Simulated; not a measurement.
## Electronic structure of BrClFGe (SMILES [F][Ge]([Cl])[Br]) (doublet) in real space

Input

```
crystal:
  periodic: [false, false, false]
  atoms:
    - {symbol: F, position_ang: [0.377665, -1.526799, 0.683963]}
    - {symbol: Ge, position_ang: [-0.167848, 0.107583, 0.509245]}
    - {symbol: Cl, position_ang: [1.572284, 1.243300, -0.024924]}
    - {symbol: Br, position_ang: [-1.726501, 0.115617, -1.188585]}
basis:
  gaussian: {orbitals: def2-TZVPP}
magnetization: {spin_polarized: true, initial_magnetization: 1}
hamiltonian: {xc: pbe0, dispersion: d4}
output: {orbitals: {seedname: orbitals}}
```

Command:

```sh
dft run in.yaml --threads 4 --pin off --events-out ev --progress --plain --max-ram 10444MiB
```

Geometry: PBE0-D4/def2-TZVP.

All numbers below come from an electronic-structure code, UKS PBE0-D4/def2-TZVPP.

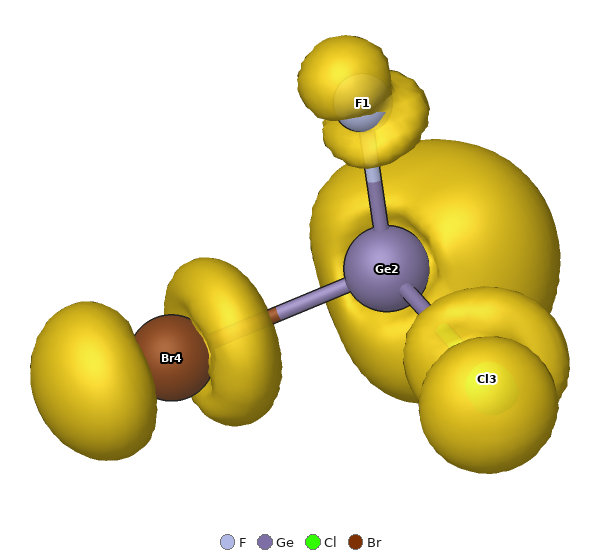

Figure 1. Isosurfaces of the spin density at +0.02 (yellow) and −0.02 e/Å³ (cyan), seen at a tilt.

Which atoms carry the spin?

Answer. The unpaired spin (1 electron) lies mostly on Ge2 (about 0.6), Br4 (about 0.2), Cl3 (about 0.1) and F1 (about 0.1), in electrons by Hirshfeld's partition.

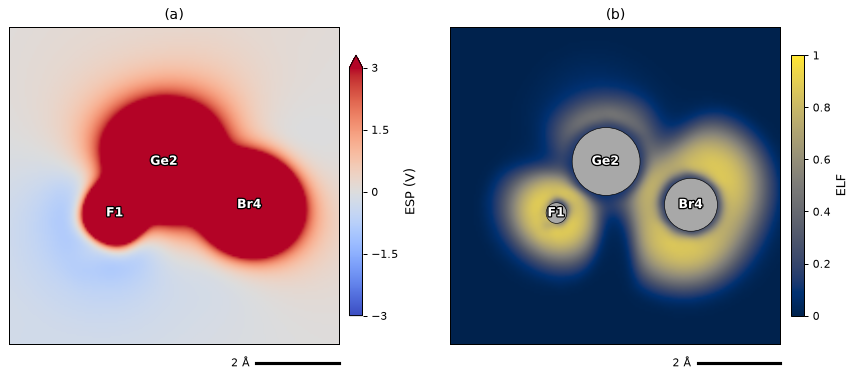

Figure 2. (a) molecular electrostatic potential; (b) electron localisation function on the plane of atoms F1, Ge2 and Br4. Grey discs cover the atomic cores in the ELF map.

What does the map show?

Answer. The plane passes through F, Ge and Br nuclei.
Ge–F (1.73 Å): the ELF peaks at about 0.85 in the valence shell of F, 0.5 Å from its nucleus, and is about 0.20 at the midpoint.
Ge–Br (2.30 Å): the ELF peaks at about 0.75 in the valence shell of Br, 1.0 Å from its nucleus, and is about 0.70 at the midpoint.
The ELF also peaks beside Br4 and F1, away from the bonds: non-bonding electrons, paired or unpaired.
In this plane, outside the dense part of the molecule, the potential is most negative (−0.9 V) near F1.

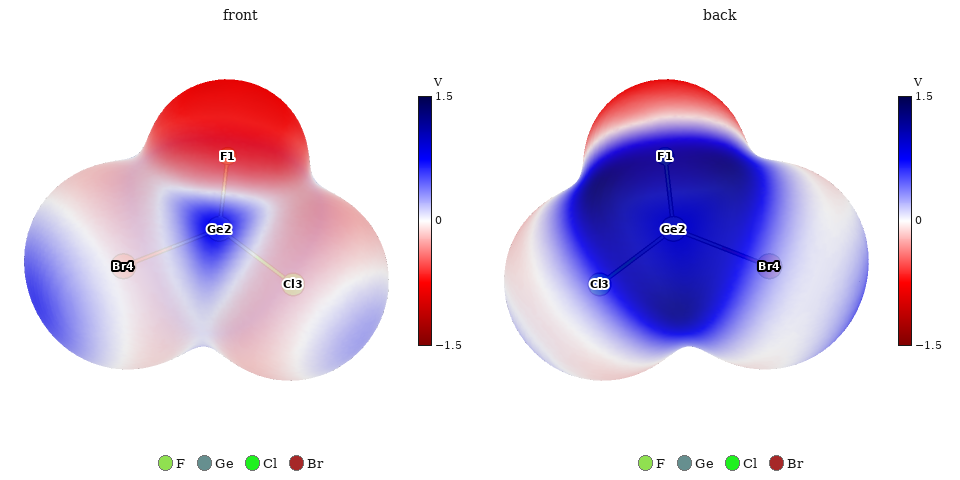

Figure 3. The electrostatic potential painted on the density surface at 0.001 e/bohr³, seen from the front and from behind; the colour scale runs from red (negative) to blue (positive).

Describe the electrostatic potential map.

Answer. The most negative region (about −0.8 V, or −18 kcal/mol for a unit charge) lies over F1, the most positive (about +1.3 V, or +30 kcal/mol for a unit charge) over Ge2. Br4 shows a σ-hole: about +0.6 V, or +14 kcal/mol for a unit charge at the tip opposite its bond, against about −0.1 V on its flanks.

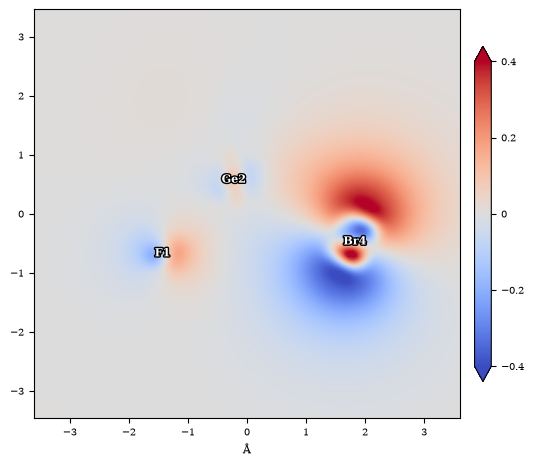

Figure 4. The HOMO (β) on the plane of atoms F1, Ge2 and Br4 (values in Å⁻³ᐟ²; the overall sign is arbitrary).

Describe this orbital and give its energy.

Answer. Its weight (Hirshfeld) is mainly on Br4 (about 80 %) and Cl3 (about 15 %); largely a lone pair of Br4. Its energy is −9.13 eV.

Cost: the PBE0-D4/def2-TZVPP single point behind this (4 atoms in its input) took 5.5 s of wall time on 4 threads of Arm Neoverse V1. The host was shared with other jobs. The program was a development build.
